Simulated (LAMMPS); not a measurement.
# How 54SiO₂–34B₂O₃–6CaO–6Na₂O (mol %) glass is made in a simulation

127 atoms are held at 3000 K as a melt and then, over the shaded 54 ps, cooled to 300 K at 50 K/ps at fixed volume, with Guillot and Sator's pair potential (2007) with the boron terms of Wang and co-workers (2018) in LAMMPS; after 10 ps more at zero pressure the cell has 2.40 g/cm³. Dots are single snapshots, and so few atoms make the temperature jump about.

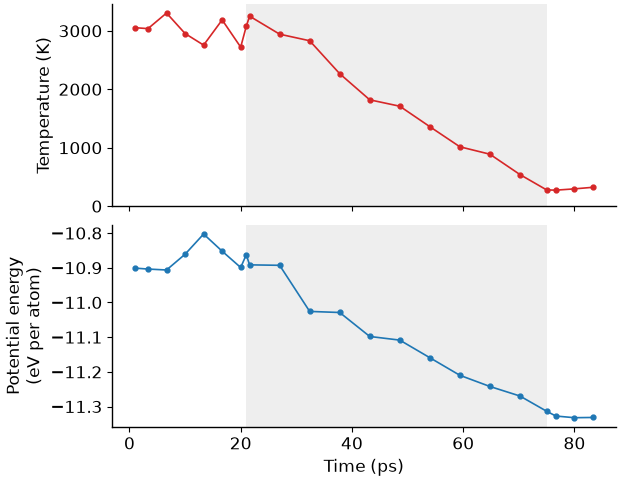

From the melt to the end the potential energy falls by 0.47 eV per atom. Atoms that swing about fixed places lose 3/2 k_B of it for each kelvin, 0.35 eV from the mean 2999 K of the melt to 310 K; the other 0.12 eV goes with the change of structure, and with the wider swings of a melt. 50 K/ps is 5 × 10¹³ K/s, many orders of magnitude faster than glass is made in practice.

The run (LAMMPS, preparing the cell, Na4Ca2Si19B24O78, 127 atoms) took 50 s on 1 thread of Arm Neoverse V1, shared host.
